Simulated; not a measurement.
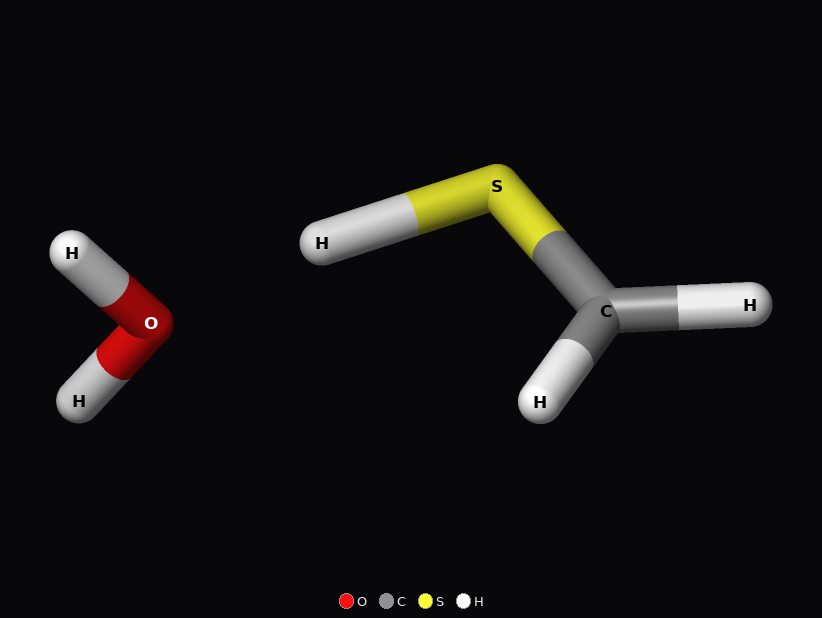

The species has charge +1 and is a spin singlet. The geometry was computed by an optimisation with PBE0-D4/def2-TZVP. No frequency run is at hand to confirm it as a minimum. Level of theory: RKS PBE0-D4/def2-TZVPP.

### Estimate the HOMO energy (Kohn–Sham orbital).

−14.58 eV.

### What is the LUMO energy (Kohn–Sham orbital)?

−8.74 eV.

### What is the dispersion correction?

−6.9 kJ/mol.

The PBE0-D4/def2-TZVPP run behind this (8 atoms in its input) needed 1.9 s of wall time on 2 threads of Arm Neoverse V1. The host was shared with other jobs. The program was a development build.
